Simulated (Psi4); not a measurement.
**ZnCl2: single-point calculation**

The run: single-point calculation of ZnCl2, SMILES [Cl][Zn][Cl]. Method and program: MP2/def2-QZVPP, RHF (Psi4 1.11).

The geometry was optimised with PBE0/def2-TZVP.

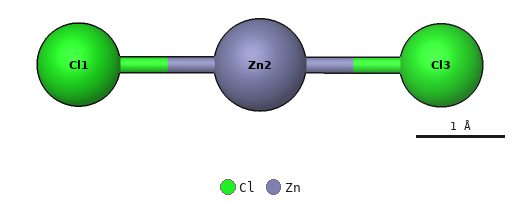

Figure 1. The structure as given in the input (ball-and-stick view, seen on its broad side; atoms are numbered from 1 in the order of the input). Sticks mark near contacts.

The input (cl2zn.dat):
```
memory 3300 mb

molecule {
  0 1
  Cl     0.643669     1.978682     0.650439
  Zn     0.051555     0.085873     0.012220
  Cl    -0.542040    -1.806226    -0.626737
  units angstrom
  symmetry c1
}

set basis def2-QZVPP
set reference rhf
set scf_type df
set num_frozen_docc 15

E = energy('mp2')
```

Run as:
```bash
psi4 -n 2 cl2zn.dat cl2zn.out
```

Output:
```
Psi4 1.11 release

   => Loading Basis Set <=

    Name: DEF2-QZVPP
    Role: ORBITAL
    Keyword: BASIS

         ---------------------------------------------------------
                                   SCF
                              RHF Reference
                        2 Threads,   3147 MiB Core
         ---------------------------------------------------------

  ==> Geometry <==

    Molecular point group: c1
    Full point group: Cs

    Geometry (in Angstrom), charge = 0, multiplicity = 1:

       Center              X                  Y                   Z               Mass
    ------------   -----------------  -----------------  -----------------  -----------------
         CL           0.831657326504     1.910234752710     0.000000000000    34.968852682000
         ZN           0.000431495909    -0.000187192827     0.000000000000    63.929142010000
         CL          -0.832446176040    -1.909892531680    -0.000000000000    34.968852682000

  Running in c1 symmetry.

  Rotational constants: A = 622720.52283  B =      0.05553  C =      0.05553 [cm^-1]
  Rotational constants: A = 18668691618.50844  B =   1664.75653  C =   1664.75638 [MHz]
  Nuclear repulsion =  295.776076690969262

  Charge       = 0
  Multiplicity = 1
  Electrons    = 64
  Nalpha       = 32
  Nbeta        = 32

  ==> Algorithm <==

  SCF Algorithm Type is DF.
  DIIS enabled.
  MOM disabled.
  Fractional occupation disabled.
  Guess Type is SAD.
  Energy threshold   = 1.00e-08
  Density threshold  = 1.00e-08
  Integral threshold = 1.00e-12

  ==> Primary Basis <==

  Basis Set: DEF2-QZVPP
    Blend: DEF2-QZVPP
    Number of shells: 72
    Number of basis functions: 240
    Number of Cartesian functions: 301
    Spherical Harmonics?: true
    Max angular momentum: 4

   => Loading Basis Set <=

    Name: (DEF2-QZVPP AUX)
    Role: JKFIT
    Keyword: DF_BASIS_SCF

  ==> Integral Setup <==

  DFHelper Memory: AOs need 0.225 GiB; user supplied 2.305 GiB.
  SCF_SUBTYPE=INCORE selected. In-core MEM_DF algorithm will be used.
  Using in-core AOs.

  ==> MemDFJK: Density-Fitted J/K Matrices <==

    J tasked:                   Yes
    K tasked:                   Yes
    wK tasked:                   No
    Memory [MiB]:              2360
    Algorithm:                 Core
    Schwarz Cutoff:           1E-12
    Mask sparsity (%):       8.0938
    Fitting Condition:        1E-10

   => Auxiliary Basis Set <=

  Basis Set: (DEF2-QZVPP AUX)
    Blend: DEF2-UNIVERSAL-JKFIT
    Number of shells: 134
    Number of basis functions: 520
    Number of Cartesian functions: 687
    Spherical Harmonics?: true
    Max angular momentum: 6

  Minimum eigenvalue in the overlap matrix is 4.4990990512E-04.
  Reciprocal condition number of the overlap matrix is 8.0978226273E-05.
    Using symmetric orthogonalization.

  ==> Pre-Iterations <==

  SCF Guess: Superposition of Atomic Densities via on-the-fly atomic UHF (no occupation information).

   -------------------------
    Irrep   Nso     Nmo
   -------------------------
     A        240     240
   -------------------------
    Total     240     240
   -------------------------

  ==> Iterations <==

                           Total Energy        Delta E     RMS |[F,P]|

   @DF-RHF iter SAD: -2693.15731921347106   -2.69316e+03   0.00000e+00
   @DF-RHF iter   1: -2694.91639464001992   -1.75908e+00   1.50869e-02 DIIS/ADIIS
   @DF-RHF iter   2: -2650.61295802400673    4.43034e+01   3.62781e-02 DIIS/ADIIS
   @DF-RHF iter   3: -2696.73858532877830   -4.61256e+01   3.41791e-03 DIIS/ADIIS
   @DF-RHF iter   4: -2697.00780569074232   -2.69220e-01   9.50911e-04 DIIS/ADIIS
   @DF-RHF iter   5: -2697.02053240461100   -1.27267e-02   1.96706e-04 DIIS/ADIIS
   @DF-RHF iter   6: -2697.02146169805292   -9.29293e-04   6.36979e-05 DIIS
   @DF-RHF iter   7: -2697.02160987009074   -1.48172e-04   2.44061e-05 DIIS
   @DF-RHF iter   8: -2697.02163456495327   -2.46949e-05   5.24263e-06 DIIS
   @DF-RHF iter   9: -2697.02163661169288   -2.04674e-06   1.08455e-06 DIIS
   @DF-RHF iter  10: -2697.02163669335960   -8.16667e-08   2.01293e-07 DIIS
   @DF-RHF iter  11: -2697.02163669661604   -3.25645e-09   9.00829e-08 DIIS
   @DF-RHF iter  12: -2697.02163669675429   -1.38243e-10   8.14817e-09 DIIS
  Energy and wave function converged.

  ==> Post-Iterations <==

    Orbital Energies [Eh]
    ---------------------

    Doubly Occupied:

       1A   -353.393184     2A   -104.822011     3A   -104.822011
       4A    -44.450149     5A    -39.016128     6A    -39.016128
       7A    -39.011799     8A    -10.548005     9A    -10.548002
      10A     -8.014800    11A     -8.014800    12A     -8.013806
      13A     -8.013806    14A     -8.013806    15A     -8.013806
      16A     -5.728794    17A     -3.934671    18A     -3.934671
      19A     -3.933957    20A     -1.086535    21A     -1.067449
      22A     -0.881506    23A     -0.881506    24A     -0.880375
      25A     -0.880375    26A     -0.863165    27A     -0.528405
      28A     -0.498274    29A     -0.471960    30A     -0.471960
      31A     -0.455977    32A     -0.455977

    Virtual:

      33A      0.034130    34A      0.056997    35A      0.056998
      36A      0.100236    37A      0.149895    38A      0.156634
      39A      0.156635    40A      0.202666    41A      0.202666
      42A      0.218043    43A      0.272849    44A      0.301498
      45A      0.301498    46A      0.322262    47A      0.322262
      48A      0.360598    49A      0.360598    50A      0.381041
      51A      0.434054    52A      0.463685    53A      0.484901
      54A      0.484901    55A      0.508768    56A      0.546559
      57A      0.546559    58A      0.574967    59A      0.574967
      60A      0.645291    61A      0.645292    62A      0.692873
      63A      0.692873    64A      0.734778    65A      0.734778
      66A      0.764687    67A      0.792977    68A      0.855894
      69A      0.942637    70A      0.942637    71A      0.957861
      72A      0.957862    73A      0.981013    74A      1.036351
      75A      1.036351    76A      1.190529    77A      1.253676
      78A      1.304155    79A      1.304155    80A      1.353405
      81A      1.353405    82A      1.366381    83A      1.366381
      84A      1.434939    85A      1.434939    86A      1.439752
      87A      1.465831    88A      1.465831    89A      1.555945
      90A      1.561903    91A      1.561903    92A      1.584334
      93A      1.584334    94A      1.594783    95A      1.594783
      96A      1.598073    97A      1.598073    98A      1.620333
      99A      1.620333   100A      1.778385   101A      1.819619
     102A      1.840058   103A      1.840058   104A      2.003264
     105A      2.003265   106A      2.118279   107A      2.168615
     108A      2.168615   109A      2.276636   110A      2.276636
     111A      2.339545   112A      2.362477   113A      2.362482
     114A      2.493570   115A      2.532836   116A      2.714749
     117A      2.714749   118A      2.802387   119A      3.069598
     120A      3.069598   121A      3.149855   122A      3.149855
     123A      3.263618   124A      3.293312   125A      3.293312
     126A      3.506541   127A      3.602983   128A      3.602983
     129A      3.629305   130A      3.629305   131A      3.710802
     132A      3.710802   133A      3.758692   134A      3.786252
     135A      3.786252   136A      3.954619   137A      3.954619
     138A      3.956526   139A      3.956526   140A      3.967617
     141A      3.967617   142A      3.968460   143A      3.968460
     144A      3.968460   145A      3.968460   146A      4.015215
     147A      4.015215   148A      4.043710   149A      4.043710
     150A      4.108889   151A      4.132124   152A      4.139560
     153A      4.139563   154A      4.274140   155A      4.313064
     156A      4.315176   157A      4.315177   158A      4.324743
     159A      4.324743   160A      4.335290   161A      4.335290
     162A      4.349586   163A      4.349586   164A      4.355382
     165A      4.355382   166A      4.476723   167A      4.476723
     168A      4.586002   169A      4.671974   170A      4.671975
     171A      4.905497   172A      4.965162   173A      4.965163
     174A      5.355904   175A      5.438826   176A      6.609196
     177A      6.609196   178A      6.778269   179A      6.778270
     180A      7.300082   181A      8.583382   182A      8.583382
     183A      8.588773   184A      8.588773   185A      8.599280
     186A      8.599280   187A      8.604851   188A      8.604851
     189A      8.645260   190A      8.645260   191A      8.703394
     192A      8.709326   193A      8.709326   194A      8.800501
     195A      8.800502   196A      8.816741   197A      9.228373
     198A      9.373218   199A     11.299441   200A     11.299441
     201A     11.315803   202A     11.315803   203A     11.369073
     204A     11.369073   205A     11.444607   206A     11.444607
     207A     11.597899   208A     11.732393   209A     14.417366
     210A     25.076018   211A     25.076018   212A     25.107432
     213A     25.107432   214A     25.197035   215A     25.197035
     216A     25.415552   217A     28.712900   218A     28.712900
     219A     28.719139   220A     28.719139   221A     28.726250
     222A     28.726250   223A     28.756956   224A     28.756956
     225A     28.803968   226A     29.726064   227A     29.745591
     228A     43.296731   229A     43.296731   230A     43.299667
     231A     43.299667   232A     43.335276   233A     43.351476
     234A     48.255051   235A    100.133053   236A    100.160576
     237A    160.591326   238A    530.289404   239A    530.339088
     240A   1011.625965

    Final Occupation by Irrep:
              A
    DOCC [    32 ]
    NA   [    32 ]
    NB   [    32 ]

  @DF-RHF Final Energy: -2697.02163669675429

   => Energetics <=

    Nuclear Repulsion Energy =            295.7760766909692620
    One-Electron Energy =               -4344.2598077236834797
    Two-Electron Energy =                1351.4620943359602734
    Total Energy =                      -2697.0216366967542854

Computation Completed

Properties will be evaluated at   0.000000,   0.000000,   0.000000 [a0]

Properties computed using the SCF density matrix

 Multipole Moments:

 ------------------------------------------------------------------------------------
     Multipole            Electronic (a.u.)      Nuclear  (a.u.)        Total (a.u.)
 ------------------------------------------------------------------------------------

 L = 1.  Multiply by 2.5417464519 to convert [e a0] to [Debye]
 Dipole X            :          0.0022418           -0.0008798            0.0013620
 Dipole Y            :         -0.0009699            0.0003817           -0.0005883
 Dipole Z            :         -0.0000000           -0.0000000           -0.0000000
 Magnitude           :                                                    0.0014836

 ------------------------------------------------------------------------------------

	total time  =          8 seconds =       0.13 minutes

  //>>>>>>>>>>>>>>>>>>>>>>>>>>>>>>>>>>>//
  //               DFMP2               //
  //<<<<<<<<<<<<<<<<<<<<<<<<<<<<<<<<<<<//

   => Loading Basis Set <=

    Name: (DEF2-QZVPP AUX)
    Role: RIFIT
    Keyword: DF_BASIS_MP2

	 --------------------------------------------------------
	                          DF-MP2
	      2nd-Order Density-Fitted Moller-Plesset Theory
	              RMP2 Wavefunction,   2 Threads

	 --------------------------------------------------------

   => Auxiliary Basis Set <=

  Basis Set: (DEF2-QZVPP AUX)
    Blend: DEF2-QZVPP-RI
    Number of shells: 144
    Number of basis functions: 650
    Number of Cartesian functions: 920
    Spherical Harmonics?: true
    Max angular momentum: 6

	 --------------------------------------------------------
	                 NBF =   240, NAUX =   650
	 --------------------------------------------------------
	   CLASS    FOCC     OCC    AOCC    AVIR     VIR    FVIR
	   PAIRS      15      32      17     208     208       0
	 --------------------------------------------------------

	-----------------------------------------------------------
	 ==================> DF-MP2 Energies <====================
	-----------------------------------------------------------
	 Reference Energy          =   -2697.0216366967542854 [Eh]
	 Singles Energy            =      -0.0000000000000000 [Eh]
	 Same-Spin Energy          =      -0.3916036909324982 [Eh]
	 Opposite-Spin Energy      =      -0.8892331093674770 [Eh]
	 Correlation Energy        =      -1.2808368002999753 [Eh]
	 Total Energy              =   -2698.3024734970540521 [Eh]
	-----------------------------------------------------------
	 ================> DF-SCS-MP2 Energies <==================
	-----------------------------------------------------------
	 SCS Same-Spin Scale       =       0.3333333333333333 [-]
	 SCS Opposite-Spin Scale   =       1.2000000000000000 [-]
	 SCS Same-Spin Energy      =      -0.1305345636441661 [Eh]
	 SCS Opposite-Spin Energy  =      -1.0670797312409723 [Eh]
	 SCS Correlation Energy    =      -1.1976142948851385 [Eh]
	 SCS Total Energy          =   -2698.2192509916394556 [Eh]
	-----------------------------------------------------------

	total time  =          3 seconds =       0.05 minutes

    Psi4 run time: 0:00:11.06
```

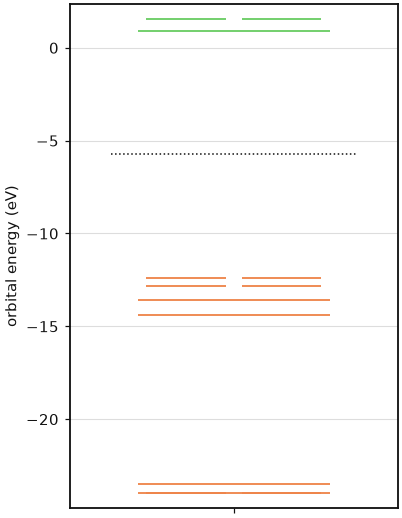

Figure 2. Orbital energies near the frontier (SCF reference); the dotted line parts filled from empty levels, and levels within 0.02 eV of each other stand side by side. Highest filled −12.41 eV, lowest empty 0.93 eV, 13.34 eV apart.

Summary:

- outcome: converged
- total energy: −2698.302473 hartree
- SCF energy: −2697.021637 hartree
- MP2 energy: −2698.302473 hartree
- correlation energy: −1.280837 hartree
- basis functions: 240
- HOMO of the SCF reference: −12.41 eV
- LUMO of the SCF reference: 0.93 eV
- hardware: 2 threads of Intel Xeon @ 2.50GHz (Skylake/Cascade Lake), 189 GiB of memory available, shared host
- wall time: 13 s (CPU time 23 s)
- peak memory: 0.63 GiB
